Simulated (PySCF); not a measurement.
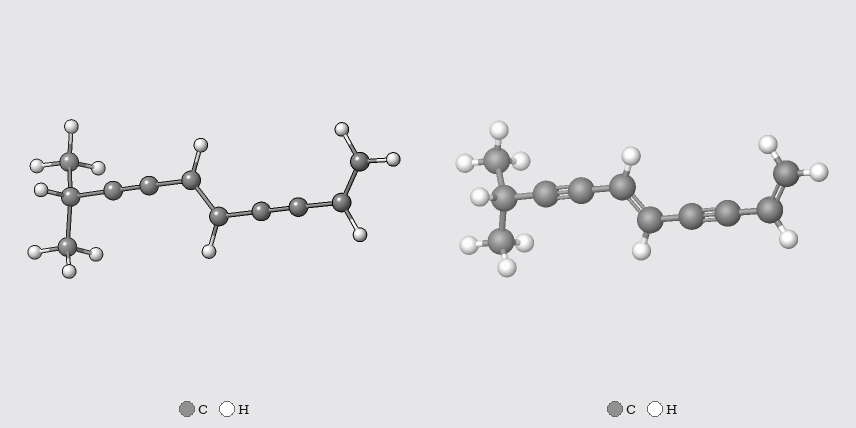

Two views of one molecule.

The computed structure is the end point of a GFN2-xTB optimisation. No frequency run is at hand to confirm it as a minimum.

Identify the structure.

The molecule is C₁₁H₁₂. SMILES: `C=CC#C/C=C/C#CC(C)C`. It has no ring. Among its groups: alkene, alkyne. This geometry has C1 symmetry. Coordination: 4 C trigonal planar; 4 C linear; 3 C tetrahedral.

The parts below concern this one geometry. Atoms keep their numbers from picture to picture.

## Shape

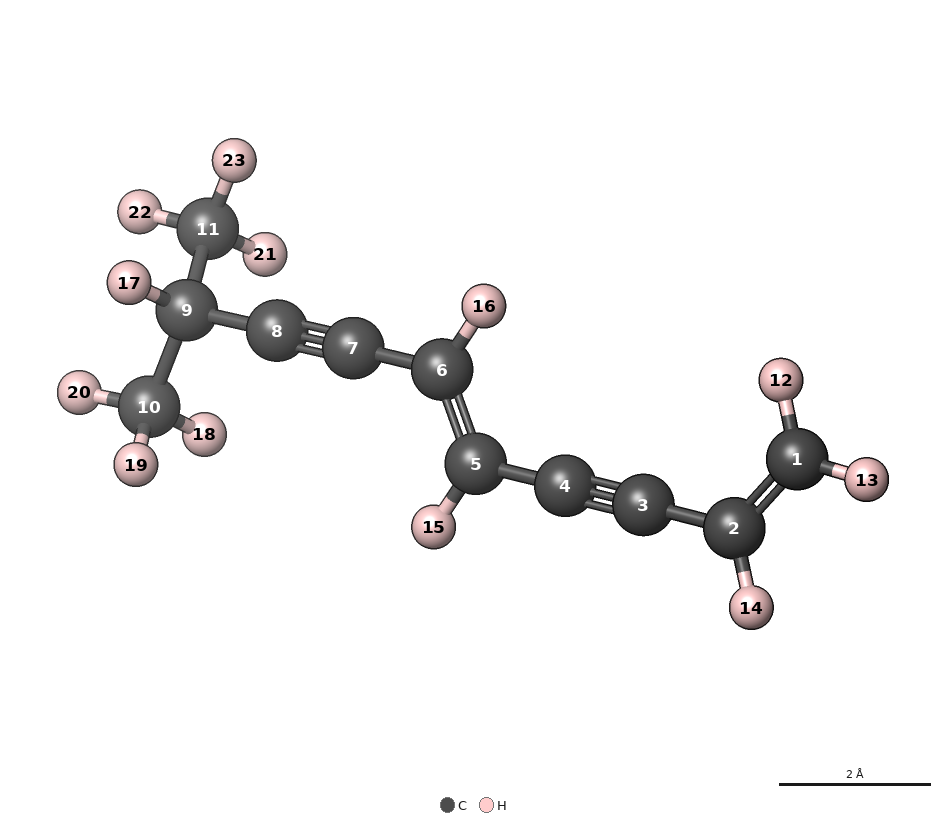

Numbered structure. No frequency run is at hand to confirm it as a minimum.

Give the bond lengths. Leave out bonds to hydrogen.

| bond | length (Å) | order |
| --- | --- | --- |
| C1–C2 | 1.331 | double |
| C2–C3 | 1.404 | single |
| C3–C4 | 1.211 | triple |
| C4–C5 | 1.398 | single |
| C5–C6 | 1.346 | double |
| C6–C7 | 1.402 | single |
| C7–C8 | 1.205 | triple |
| C8–C9 | 1.451 | single |
| C9–C10 | 1.531 | single |
| C9–C11 | 1.532 | single |

## NMR shielding

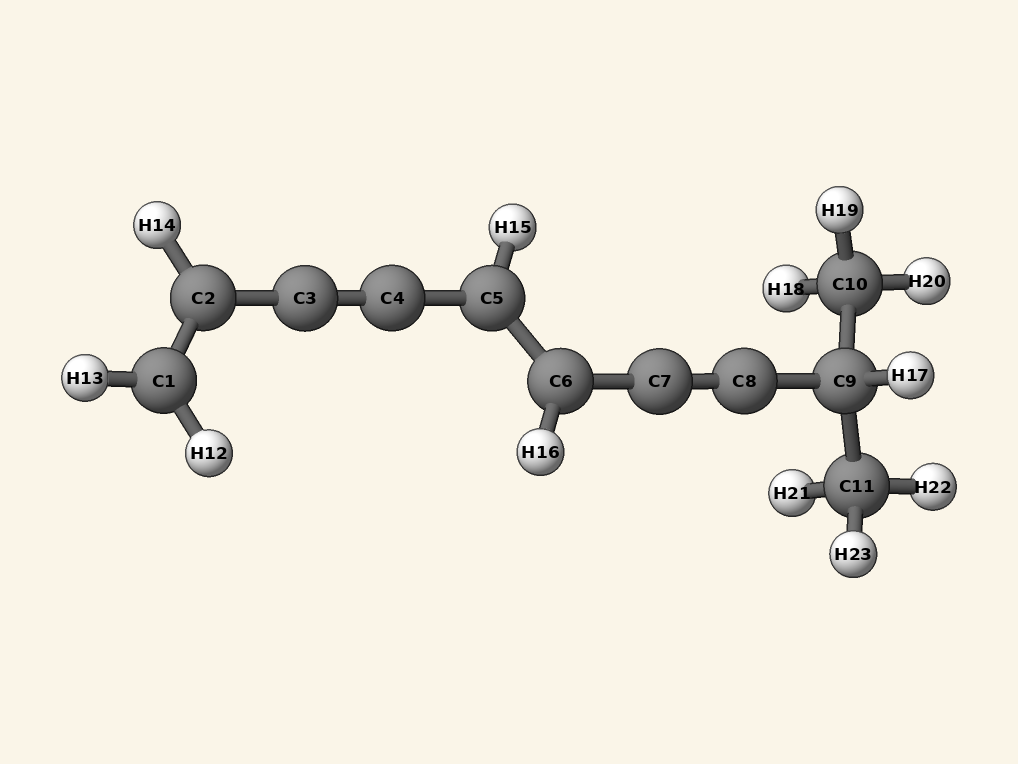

No frequency run is at hand to confirm it as a minimum. Properties computed with GIAO PBE0/pcSseg-1 NMR shielding, non-relativistic, gas phase (PySCF 2.14.0). Principal shieldings σ11 ≤ σ22 ≤ σ33, span Ω = σ33 − σ11, skew κ = 3(σiso − σ22)/Ω.

Give the shielding tensors of the C atoms.

| atom | σ11 | σ22 | σ33 | σiso | Ω | κ |
| --- | --- | --- | --- | --- | --- | --- |
| C1 | −70.3 | 59.0 | 164.1 | 51.0 | 234.4 | −0.10 |
| C2 | −51.0 | 71.9 | 164.2 | 61.7 | 215.2 | −0.14 |
| C3 | 12.2 | 19.5 | 212.2 | 81.3 | 200.1 | 0.93 |
| C4 | 16.2 | 16.9 | 225.3 | 86.1 | 209.1 | 0.99 |
| C5 | −54.7 | 74.0 | 155.4 | 58.2 | 210.1 | −0.22 |
| C6 | −57.3 | 68.0 | 155.9 | 55.6 | 213.3 | −0.18 |
| C7 | 12.2 | 21.4 | 264.9 | 99.5 | 252.7 | 0.93 |
| C8 | −1.9 | 10.2 | 204.3 | 70.9 | 206.3 | 0.88 |
| C9 | 156.8 | 161.2 | 168.7 | 162.2 | 11.9 | 0.25 |
| C10 | 145.4 | 153.3 | 185.8 | 161.5 | 40.4 | 0.61 |
| C11 | 146.0 | 153.2 | 186.1 | 161.7 | 40.1 | 0.64 |

Shieldings and span in ppm.

## Dipole moment

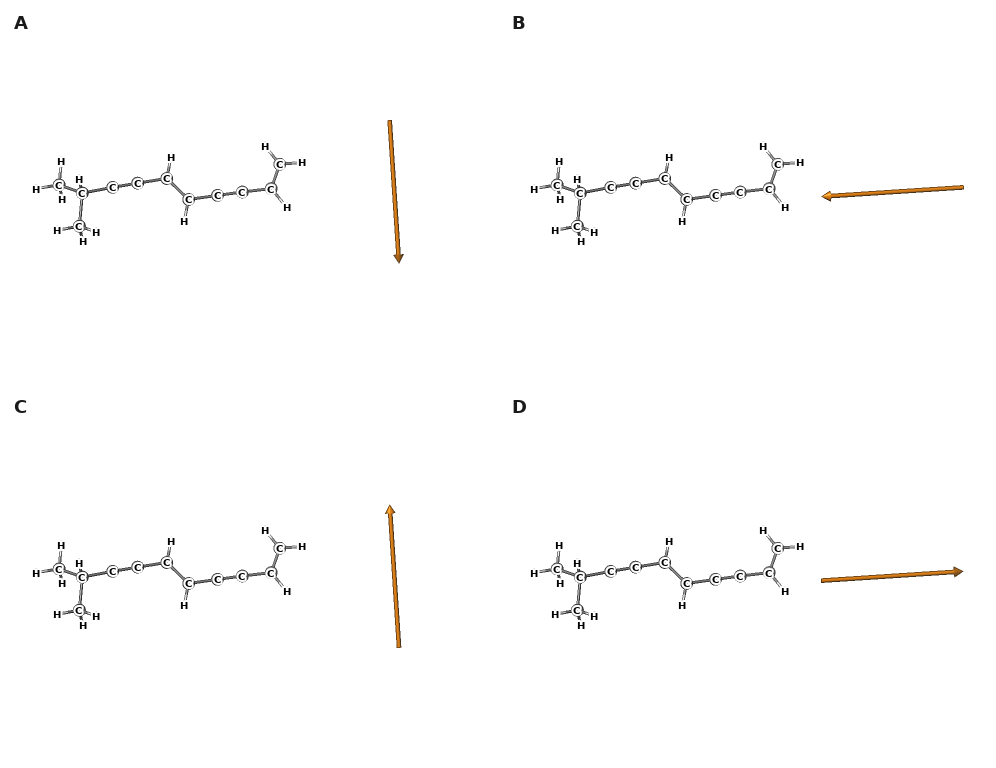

The same molecule four times, each with an arrow. No frequency run is at hand to confirm it as a minimum. Properties computed with PBE0/pcSseg-1, gas phase (PySCF 2.14.0).

Question: Which arrow points along the dipole moment, from the negative to the positive end?

Answer: B. The dipole moment is 0.88 D.

## Charges

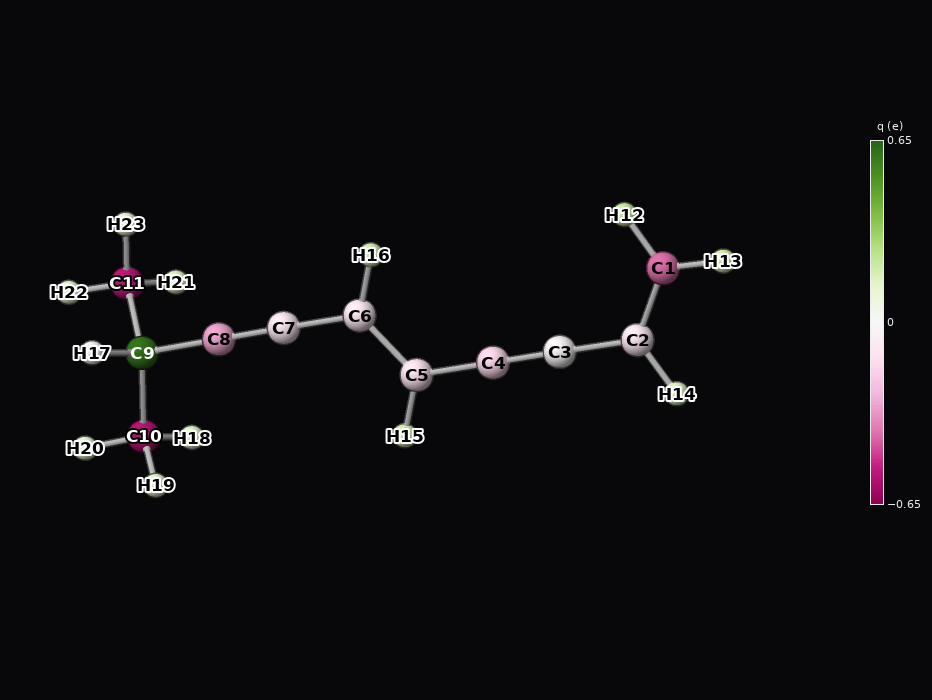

Atoms are coloured by their ESP-fitted charges. No frequency run is at hand to confirm it as a minimum. Method: PBE0/pcSseg-1, gas phase (PySCF 2.14.0).

List the ESP-fitted charges.

```json
{"atom": "C1", "value (e)": "−0.40"}
{"atom": "C2", "value (e)": "−0.08"}
{"atom": "C3", "value (e)": "−0.01"}
{"atom": "C4", "value (e)": "−0.15"}
{"atom": "C5", "value (e)": "−0.11"}
{"atom": "C6", "value (e)": "−0.08"}
{"atom": "C7", "value (e)": "−0.09"}
{"atom": "C8", "value (e)": "−0.30"}
{"atom": "C9", "value (e)": "0.61"}
{"atom": "C10", "value (e)": "−0.55"}
{"atom": "C11", "value (e)": "−0.54"}
{"atom": "H12", "value (e)": "0.20"}
{"atom": "H13", "value (e)": "0.18"}
{"atom": "H14", "value (e)": "0.16"}
{"atom": "H15", "value (e)": "0.19"}
{"atom": "H16", "value (e)": "0.18"}
{"atom": "H17", "value (e)": "−0.02"}
{"atom": "H18", "value (e)": "0.15"}
{"atom": "H19", "value (e)": "0.14"}
{"atom": "H20", "value (e)": "0.12"}
{"atom": "H21", "value (e)": "0.15"}
{"atom": "H22", "value (e)": "0.12"}
{"atom": "H23", "value (e)": "0.13"}
```

The PBE0/pcSseg-1 NMR shielding run behind this (23 atoms in its input) took 55 s of wall time on one thread (processor not recorded).
